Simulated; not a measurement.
## Single-point calculation of GaO3

GaO3 (P6/mmm, 4 atoms in the cell), computed with DFT PBE, scalar-relativistic, plane waves, PAW, spin-polarised.

The structure was made by swapping elements on the sites of another compound; it need not be a known phase. It belongs to a series of runs on one base structure; here: anti-Li3N type (P6/mmm, No. 191). Figures and captions count atoms from 1; the log counts them from 0 in places.

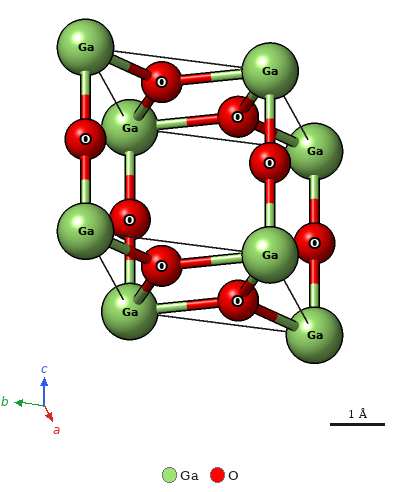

*The structure as given in the input (ball-and-stick view of the cell of the calculation, seen at an oblique angle).*

Input:
```yaml
crystal:
  lattice:
    - [3.5843731702, 0.0, 0.0]
    - [-1.7921865851, 3.1041582221, 0.0]
    - [0.0, 0.0, 3.7829339269]
  atoms:
    - { symbol: Ga, position: [0.0, 0.0, 0.0] }
    - { symbol: O, position: [0.0, 0.0, 0.5], spin: 1.0 }
    - { symbol: O, position: [0.3333333333, 0.6666666667, 0.0], spin: 1.0 }
    - { symbol: O, position: [0.6666666667, 0.3333333333, 0.0], spin: 1.0 }
basis:
  ecutwfc: 420
kpoints:
  mp_grid: { grid: [6, 6, 6] }
hamiltonian:
  xc: pbe
scf:
  occupations: { method: gaussian, width: 0.1 }
  lower_state_search: "off"
output:
  forces: true
  stress: true
  eigenvalues: true
  populations: true
magnetization:
  spin_polarized: true
```

Launched with:
```bash
dft run input.yaml --threads 1 --pin off --max-ram 2560MiB --backend cpu --events-out ev --progress --plain --runs-dir out
```

The program's output:
```
Engine: dft, x86_64-unknown-linux-gnu
Pseudopotentials: kind: paw
Pseudopotential: Ga, paw, valence charge 13, recommended cutoff 420 eV (normal), Ga.paw
Pseudopotential: O, paw, valence charge 6, recommended cutoff 420 eV (normal), O.paw
Functional definition: PBE
  parameter kappa = 0.804
  parameter beta = 0.06672455060314922
  exchange = pbe_x(kappa = kappa, mu = beta*pi^2/3)
  correlation = pbe_c(beta = beta)
Crystal: 4 atoms, lattice volume = 42.091 Å³
Basis set: ecut = 420 eV, 799 PW (Γ), exchange–correlation on 48×48×54 points (8 copies of the dense FFT grid, shifted against one another)
Bands: 21, of which v1, the nominal top of the filled ones, is band 16 counted from 1 (15 counted from 0)
Symmetry: 24 space group operations
Space group: P6/mmm (ITA 191), of the structure as read, at distance tolerance 3.5e-5 Å
Magnetic group: BNS 191.233 (UNI 1463), of the structure as read, at distance tolerance 3.5e-5 Å
k-points: 28 of 216
Non-local potential: Ga, projectors of the file, l = 0: 2, l = 1: 2, l = 2: 3, l = 3: 1
Non-local potential: O, projectors of the file, l = 0: 2, l = 1: 2, l = 2: 1
PAW form: soft (Blöchl's): semilocal exchange-correlation on the pseudo side does not see the compensation charge
PAW one-centre angular grid: Ga, 590 points (default); XC on 64 Gauss nodes
PAW one-centre angular grid: O, 110 points (default); XC on 64 Gauss nodes
Initial density: superposition of atomic densities (chi_scale 0.1, normalization cell, long waves kept (reshape's long-wave potential 0.02 eV rms))
Starting moments: Σ|m| = 3 μB on 3 of 4 sites
Initial wavefunctions: pseudopotential atomic-orbital guess
Functional: x = pbe(κ = 0.804, μ = 0.2195149727645171), c = pbe(β = 0.06672455060314922)
SCF iter   1: F=—  HF=-5478.483218 eV  |F-HF|=—  |Δ(HF+E_count)|=         —  Δρ=6.56e-2 (↑6.03e-2 ↓6.56e-2)  dr2=3.99e0  dr2_m=2.35e-1  M=2.046 μB ∫|m|=2.126 μB  β_m=0.30  ethr=3.10e-3  ⟨swp⟩=4.8  Hψ=4744  notcnv=0
preconditioner: auto → none  [metal: Δε(μ)=0.030 eV  Ē_g=18.456 eV  σ=0.100 eV  W_gap=0.17  n_scr=8 (ndim 8)  ℏωp=31.9 eV  f_vac=0.055  D(μ)=2.84/eV (n_scr^D=22)  sad-step TF]
SCF iter   2: F=—  HF=-5477.912797 eV  |F-HF|=—  |Δ(HF+E_count)|=   5.70e-1  Δρ=5.28e-2 (↑3.75e-2 ↓5.28e-2)  dr2=1.55e0  dr2_m=2.07e-1  M=2.308 μB ∫|m|=2.381 μB  β_m=0.30  ethr=3.10e-3  ⟨swp⟩=2.0  Hψ=2602  notcnv=0  defer=36
SCF iter   3: F=—  HF=-5477.897279 eV  |F-HF|=—  |Δ(HF+E_count)|=   1.55e-2  Δρ=5.48e-2 (↑3.71e-2 ↓5.48e-2)  dr2=3.38e0  dr2_m=2.08e-1  M=1.808 μB ∫|m|=1.894 μB  β_m=0.30  ethr=3.10e-3  ⟨swp⟩=2.8  Hψ=2134  notcnv=0  defer=33
SCF iter   4: F=—  HF=-5477.489323 eV  |F-HF|=—  |Δ(HF+E_count)|=   4.08e-1  Δρ=1.46e-2 (↑1.46e-2 ↓9.34e-3)  dr2=1.21e-1  dr2_m=4.37e-2  M=2.023 μB ∫|m|=2.091 μB  β_m=0.30  ethr=3.10e-3  ⟨swp⟩=2.1  Hψ=1894  notcnv=0  defer=36
SCF iter   5: F=—  HF=-5477.482051 eV  |F-HF|=—  |Δ(HF+E_count)|=   7.27e-3  Δρ=2.14e-2 (↑9.48e-3 ↓2.14e-2)  dr2=8.15e-2  dr2_m=8.49e-2  M=2.050 μB ∫|m|=2.117 μB  β_m=0.30  ethr=3.89e-4  ⟨swp⟩=2.0  Hψ=2041  notcnv=0  defer=37
SCF iter   6: F=—  HF=-5477.499261 eV  |F-HF|=—  |Δ(HF+E_count)|=   1.72e-2  Δρ=1.25e-2 (↑8.06e-3 ↓1.25e-2)  dr2=1.39e-2  dr2_m=3.99e-2  M=2.020 μB ∫|m|=2.088 μB  β_m=0.30  ethr=2.63e-4  ⟨swp⟩=3.0  Hψ=2016  notcnv=0  defer=34
SCF iter   7: F=—  HF=-5477.508091 eV  |F-HF|=—  |Δ(HF+E_count)|=   8.83e-3  Δρ=9.50e-3 (↑6.85e-3 ↓9.50e-3)  dr2=5.86e-3  dr2_m=2.53e-2  M=1.986 μB ∫|m|=2.054 μB  β_m=0.30  ethr=4.47e-5  ⟨swp⟩=1.1  Hψ=1300  notcnv=0  defer=31
SCF iter   8: F=—  HF=-5477.514726 eV  |F-HF|=—  |Δ(HF+E_count)|=   6.63e-3  Δρ=7.48e-3 (↑7.48e-3 ↓5.07e-3)  dr2=5.59e-3  dr2_m=1.47e-2  M=1.924 μB ∫|m|=1.995 μB  β_m=0.30  ethr=1.89e-5  ⟨swp⟩=2.4  Hψ=1864  notcnv=0  defer=31
SCF iter   9: F=—  HF=-5477.518113 eV  |F-HF|=—  |Δ(HF+E_count)|=   3.39e-3  Δρ=7.41e-3 (↑5.28e-3 ↓7.41e-3)  dr2=4.58e-3  dr2_m=1.51e-2  M=1.927 μB ∫|m|=1.995 μB  β_m=0.30  ethr=1.80e-5  ⟨swp⟩=1.4  Hψ=1375  notcnv=0  defer=31
SCF iter  10: F=—  HF=-5477.521759 eV  |F-HF|=—  |Δ(HF+E_count)|=   3.65e-3  Δρ=7.88e-3 (↑4.23e-3 ↓7.88e-3)  dr2=1.19e-2  dr2_m=1.32e-2  M=1.909 μB ∫|m|=1.977 μB  β_m=0.30  ethr=1.48e-5  ⟨swp⟩=1.0  Hψ=1227  notcnv=0  defer=30
SCF iter  11: F=—  HF=-5477.526240 eV  |F-HF|=—  |Δ(HF+E_count)|=   4.48e-3  Δρ=1.03e-2 (↑3.15e-3 ↓1.03e-2)  dr2=4.22e-2  dr2_m=1.44e-2  M=1.901 μB ∫|m|=1.969 μB  β_m=0.30  ethr=1.48e-5  ⟨swp⟩=1.0  Hψ=1158  notcnv=0  defer=30
SCF iter  12: F=—  HF=-5477.528221 eV  |F-HF|=—  |Δ(HF+E_count)|=   1.98e-3  Δρ=9.44e-3 (↑3.04e-3 ↓9.44e-3)  dr2=4.09e-2  dr2_m=1.12e-2  M=1.875 μB ∫|m|=1.942 μB  β_m=0.30  ethr=1.48e-5  ⟨swp⟩=1.1  Hψ=1182  notcnv=0  defer=30
SCF iter  13: F=—  HF=-5477.529747 eV  |F-HF|=—  |Δ(HF+E_count)|=   1.53e-3  Δρ=8.87e-3 (↑3.06e-3 ↓8.87e-3)  dr2=4.12e-2  dr2_m=9.11e-3  M=1.850 μB ∫|m|=1.918 μB  β_m=0.30  ethr=1.48e-5  ⟨swp⟩=1.0  Hψ=1173  notcnv=0  defer=30
Mixer restart at iter 13: flushing history
spin-set hold released at iteration 13 (site moments contracting): the magnetisation degrees of freedom join the quasi-Newton model from the next iteration; the mixer history was flushed
SCF iter  14: F=—  HF=-5477.555495 eV  |F-HF|=—  |Δ(HF+E_count)|=   2.57e-2  Δρ=1.98e-2 (↑1.27e-2 ↓1.98e-2)  dr2=3.83e-1  dr2_m=4.03e-2  M=1.629 μB ∫|m|=1.708 μB  β_m=0.13  ethr=1.48e-5  ⟨swp⟩=2.3  Hψ=2292  notcnv=0  defer=30  recentre
SCF iter  15: F=—  HF=-5477.528486 eV  |F-HF|=—  |Δ(HF+E_count)|=   2.70e-2  Δρ=5.27e-3 (↑4.15e-3 ↓5.27e-3)  dr2=6.13e-3  dr2_m=6.76e-3  M=1.802 μB ∫|m|=1.871 μB  β_m=0.03  ethr=1.48e-5  ⟨swp⟩=2.1  Hψ=2508  notcnv=0  defer=28
SCF iter  16: F=—  HF=-5477.528818 eV  |F-HF|=—  |Δ(HF+E_count)|=   3.32e-4  Δρ=4.67e-3 (↑4.67e-3 ↓4.15e-3)  dr2=1.31e-3  dr2_m=6.42e-3  M=1.775 μB ∫|m|=1.845 μB  β_m=0.03  ethr=1.48e-5  ⟨swp⟩=1.0  Hψ=1265  notcnv=0  defer=28
SCF iter  17: F=—  HF=-5477.530772 eV  |F-HF|=—  |Δ(HF+E_count)|=   1.95e-3  Δρ=4.31e-3 (↑3.56e-3 ↓4.31e-3)  dr2=2.88e-3  dr2_m=5.05e-3  M=1.748 μB ∫|m|=1.815 μB  β_m=0.09  ethr=4.21e-6  ⟨swp⟩=1.5  Hψ=1449  notcnv=0  defer=29
SCF iter  18: F=—  HF=-5477.538250 eV  |F-HF|=—  |Δ(HF+E_count)|=   7.48e-3  Δρ=6.65e-3 (↑5.87e-3 ↓6.65e-3)  dr2=5.00e-2  dr2_m=6.66e-3  M=1.586 μB ∫|m|=1.653 μB  β_m=0.06  ethr=4.21e-6  ⟨swp⟩=2.1  Hψ=2027  notcnv=0  defer=29  recentre
SCF iter  19: F=—  HF=-5477.551154 eV  |F-HF|=—  |Δ(HF+E_count)|=   1.29e-2  Δρ=1.52e-2 (↑8.75e-3 ↓1.52e-2)  dr2=2.32e-1  dr2_m=2.10e-2  M=1.543 μB ∫|m|=1.614 μB  β_m=0.03  ethr=4.21e-6  ⟨swp⟩=2.0  Hψ=1971  notcnv=0  defer=28
SCF iter  20: F=—  HF=-5477.537206 eV  |F-HF|=—  |Δ(HF+E_count)|=   1.39e-2  Δρ=4.59e-3 (↑1.53e-3 ↓4.59e-3)  dr2=1.05e-2  dr2_m=2.86e-3  M=1.609 μB ∫|m|=1.670 μB  β_m=0.14  ethr=4.21e-6  ⟨swp⟩=2.6  Hψ=2369  notcnv=0  defer=29
SCF iter  21: F=—  HF=-5477.539094 eV  |F-HF|=—  |Δ(HF+E_count)|=   1.89e-3  Δρ=3.94e-3 (↑2.16e-3 ↓3.94e-3)  dr2=9.50e-3  dr2_m=2.08e-3  M=1.461 μB ∫|m|=1.514 μB  β_m=0.57  ethr=4.21e-6  ⟨swp⟩=2.1  Hψ=2340  notcnv=0  defer=28
SCF iter  22: F=—  HF=-5477.538460 eV  |F-HF|=—  |Δ(HF+E_count)|=   6.33e-4  Δρ=1.03e-3 (↑7.95e-4 ↓1.03e-3)  dr2=8.91e-5  dr2_m=3.00e-4  M=1.493 μB ∫|m|=1.550 μB  β_m=0.67  ethr=4.21e-6  ⟨swp⟩=2.0  Hψ=1879  notcnv=0  defer=28
SCF iter  23: F=—  HF=-5477.538607 eV  |F-HF|=—  |Δ(HF+E_count)|=   1.46e-4  Δρ=1.24e-3 (↑1.24e-3 ↓1.24e-3)  dr2=1.15e-3  dr2_m=3.86e-4  M=1.438 μB ∫|m|=1.490 μB  β_m=0.67  ethr=2.88e-7  ⟨swp⟩=2.9  Hψ=2239  notcnv=0  defer=30
SCF iter  24: F=—  HF=-5477.538702 eV  |F-HF|=—  |Δ(HF+E_count)|=   9.52e-5  Δρ=3.83e-4 (↑3.83e-4 ↓2.94e-4)  dr2=1.43e-5  dr2_m=3.78e-5  M=1.467 μB ∫|m|=1.523 μB  β_m=0.74  ethr=2.88e-7  ⟨swp⟩=2.2  Hψ=2062  notcnv=0  defer=30
SCF iter  25: F=—  HF=-5477.538799 eV  |F-HF|=—  |Δ(HF+E_count)|=   9.70e-5  Δρ=1.66e-5 (↑1.66e-5 ↓1.56e-5)  dr2=1.31e-7  dr2_m=6.09e-8  M=1.456 μB ∫|m|=1.511 μB  β_m=0.69  ethr=4.61e-8  ⟨swp⟩=2.0  Hψ=2022  notcnv=0  defer=30
SCF iter  26: F=—  HF=-5477.538799 eV  |F-HF|=—  |Δ(HF+E_count)|=   2.44e-7  Δρ=3.75e-5 (↑3.75e-5 ↓3.08e-5)  dr2=4.27e-7  dr2_m=3.65e-7  M=1.455 μB ∫|m|=1.510 μB  β_m=0.69  ethr=3.23e-10  ⟨swp⟩=7.2  Hψ=5526  notcnv=0
iter 27 did not close the SCF: its close was put off for a magnetic moment that had not settled (scf_convergence_deferred on its scf_iter line)
SCF iter  27: F=-5477.538799 eV  HF=-5477.538799 eV  |F-HF|=3.12e-9  |Δ(HF+E_count)|=   2.41e-7  Δρ=6.01e-6 (↑6.01e-6 ↓4.34e-6)  dr2=7.08e-9  dr2_m=8.74e-9  M=1.456 μB ∫|m|=1.511 μB  β_m=0.79  ethr=3.23e-10  ⟨swp⟩=2.7  Hψ=4483  notcnv=0
SCF iter  28: F=-5477.538799 eV  HF=-5477.538799 eV  |F-HF|=1.92e-10  |Δ(HF+E_count)|=   5.17e-9  Δρ=1.11e-6 (↑1.11e-6 ↓6.68e-7)  dr2=3.17e-10  dr2_m=2.66e-10  M=1.456 μB ∫|m|=1.511 μB  ethr=2.28e-11  ⟨swp⟩=1.5  Hψ=3540  notcnv=0
SCF 1 converged in 28 iterations: F = -5477.538799 eV  dr2 = 3.17e-10
  greatest PAW one-centre occupation: 0.998 electrons in one spin orbital (limit 2), on the Ga atom at site 0 (counted from 0), in its partial waves of l = 2
```

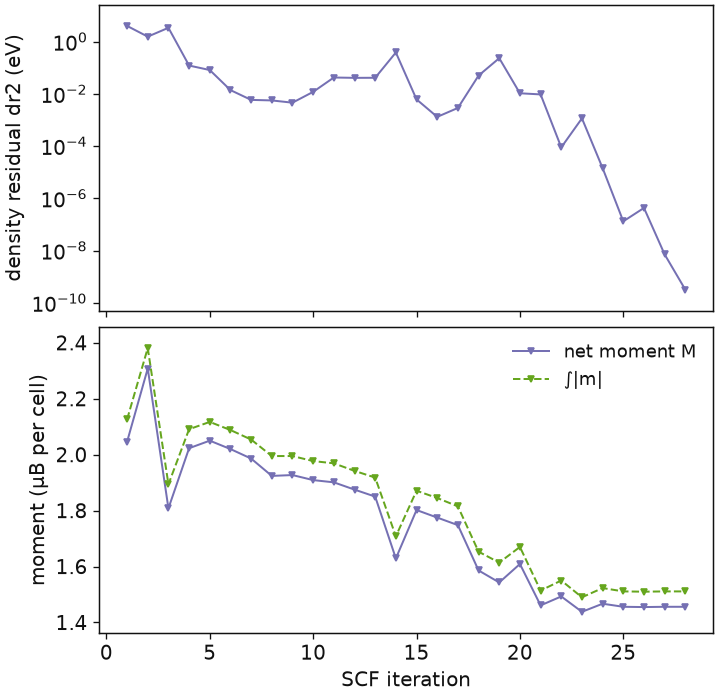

*Convergence of the self-consistent field: density residual dr2 and magnetic moment against the SCF iteration.*

The residual falls unevenly and jumps up by a factor of two or more 9 times on the way down. The net moment goes from 2.0 to 1.5 μB per cell.

```
SCF converged after 28 iterations
Magnetization: 1.4561 μB (16.2281 up, 14.7719 down)
Absolute magnetization: 1.5091 μB (∫|ρ↑−ρ↓|, with the PAW one-centre terms)
Spin contamination: 0.0212 ħ² per cell (⟨S²⟩ above its minimum at these occupations)
Per-site moments (μB) at R_I (Å): [(-0.0028768020004935097, 0.7802301224231251), (0.7206742643284351, 0.7802301224231251), (0.2942039246934335, 0.8536435110687773), (0.29420392469343354, 0.8536435110687773)]
Free energy (F): -5477.538799 eV
Harris-Foulkes:  -5477.538799 eV  (|F-HF|=1.92e-10)
Internal energy: -5477.522980 eV  (E = F + TS)
E sigma→0 (E₀):  -5477.530890 eV
Entropy (-TS):   -0.015819 eV (-3.955 meV/atom)
Fermi energy:    5.581123 eV
--- Per-component energies (eV) ---
  E_band       = -103.693855
  E_kinetic    = 633.381679
  E_local      = -3074.260869  (includes V_loc(G=0)·N_el)
  E_nonlocal   = 580.493249
  E_hartree    = 1311.999926
  E_xc         = -284.826760
  E_vxc        = -333.538999  (∫ρ·V_xc dr)
  E_paw        = -2471.417393  (= ΣΔE_a)
  E_vpaw       = -533.775711  (= ΣTr[D̂ρ^β])
  E_aug_tail   = 0.006793  (compensation charges beyond the density's cutoff)
  E_ewald      = -2172.899606
  E_smearing   = -0.015819  (= −TS)
  E_closure    = 0.000000  (closes the sum)
  Σ components = -5477.538799   (vs F -5477.538799, Δ=0.00e0)
--- Forces (eV/Å), atoms counted from 1 ---
  atom   1  Ga    -0.00000000    -0.00000000     0.00000000
  atom   2  O      0.00000000     0.00000000     0.00000000
  atom   3  O     -0.00000000    -0.00000000     0.00000000
  atom   4  O     -0.00000000     0.00000000     0.00000000
  max |Σ_I F_I| component: 7.40e-17 eV/Å
--- Stress (GPa, compression-positive) ---
       17.326796      -0.000000       0.000000
       -0.000000      17.326796       0.000000
        0.000000       0.000000       4.130185
  P = ⅓ Tr σ = 12.9279 GPa (129.279 kbar)
--- Band table (eV; the first three rows and the last of 56) ---
  k-point 0 ↑: bands = ["-14.7204", "-12.2108", "-9.6528", "-7.7681", "-7.7681", "-7.3146", "-7.3146", "-6.3418", "0.0542", "1.4041", "1.4041", "2.6415", "2.6415", "3.7937", "4.9701", "4.9701", "5.1815", "9.5670", "15.0908", "19.2814", "19.2814"]
  k-point 1 ↑: bands = ["-14.6622", "-12.1589", "-9.6491", "-7.7675", "-7.7675", "-7.3264", "-7.3264", "-6.6761", "0.3069", "1.4123", "1.4123", "2.7995", "2.7995", "3.3772", "4.8216", "4.8216", "5.1465", "10.3393", "15.5177", "18.9493", "18.9493"]
  k-point 2 ↑: bands = ["-14.5432", "-12.0356", "-9.6416", "-7.7663", "-7.7663", "-7.3498", "-7.3498", "-7.3167", "0.8856", "1.4284", "1.4284", "2.5434", "3.2265", "3.2265", "4.4136", "4.4136", "5.0763", "12.0397", "16.3164", "18.4142", "18.4142"]
  k-point 27 ↓: bands = ["-11.9444", "-11.9444", "-10.5189", "-7.7601", "-7.4026", "-7.4026", "-7.2580", "-7.2580", "-3.0354", "3.2042", "3.2042", "3.2302", "3.2302", "3.9703", "6.1508", "6.1508", "6.9613", "14.4510", "16.4174", "18.6270", "18.6270"]
--- Löwdin populations: 4 sites ---
  site symbol       q [e]    m [muB]
     0     Ga     11.9634    -0.0527
     1      O      6.3570     0.8788
     2      O      6.2896     0.3185
     3      O      6.2896     0.3185
  spilling = 0.003243 (of n_electrons = 31.000000)
```

File populations.tsv:
```
# site	symbol	l	j	q_up	q_dn
# orbitals = lowdin
# n_electrons = 31.000000
# spilling = 0.003243
0	Ga	0_4S	-	0.346024	0.363134
0	Ga	1_4P	-	0.618268	0.658115
0	Ga	2_3D	-	4.991067	4.986775
1	O	0_2S	-	0.871839	0.860458
1	O	1_2P	-	2.746068	1.878623
2	O	0_2S	-	0.904319	0.902414
2	O	1_2P	-	2.399718	2.083102
3	O	0_2S	-	0.904319	0.902414
3	O	1_2P	-	2.399718	2.083102
```

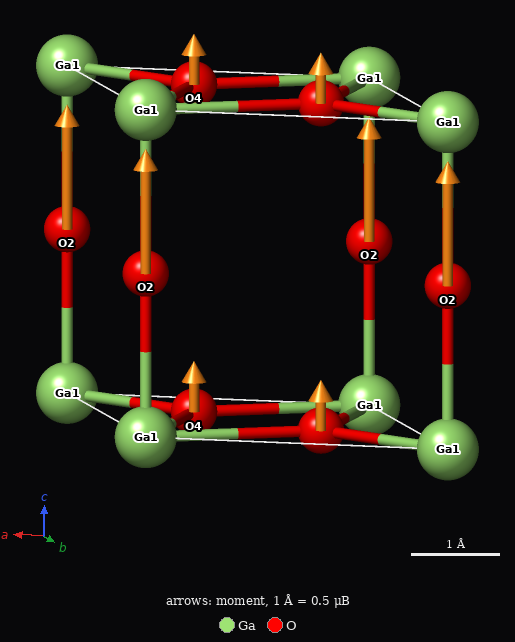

*Magnetic moments of the sites as orange arrows (ball-and-stick view of the cell of the calculation, seen at an oblique angle; atoms are numbered from 1 in the order of the input); small moments hardly show. The run is collinear, so the axis drawn is arbitrary.*

Site moments: O2 (0.72 μB); O3, O4 (0.29 μB). They are counted near the atoms and needn't add up to the moment of the cell.

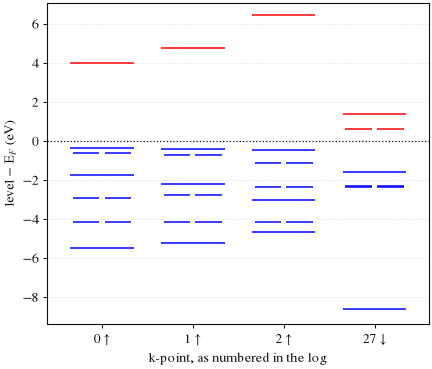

*Kohn–Sham levels near the Fermi level (dotted) at the few k-points that the log prints; levels within 0.02 eV of each other stand side by side.*

The system is metallic on the full mesh.

Results in brief:

```json
{"quantity": "outcome", "value": "converged"}
{"quantity": "space group (tolerance 0.01 Å)", "value": "P6/mmm (191)"}
{"quantity": "electrons treated", "value": "31"}
{"quantity": "free energy", "value": "−5477.5388 eV"}
{"quantity": "Fermi energy", "value": "5.581 eV"}
{"quantity": "gap on the k-point mesh", "value": "none (metallic)"}
{"quantity": "net moment of the cell", "value": "1.46 μB"}
{"quantity": "integrated absolute moment", "value": "1.51 μB"}
{"quantity": "pressure", "value": "12.93 GPa"}
{"quantity": "largest force (length of the vector)", "value": "under 0.001 eV/Å"}
{"quantity": "hardware", "value": "1 thread of Intel Xeon (Sapphire Rapids), 64 GiB of memory available, shared host"}
{"quantity": "wall time", "value": "4.8 s"}
{"quantity": "peak memory", "value": "0.38 GiB"}
```
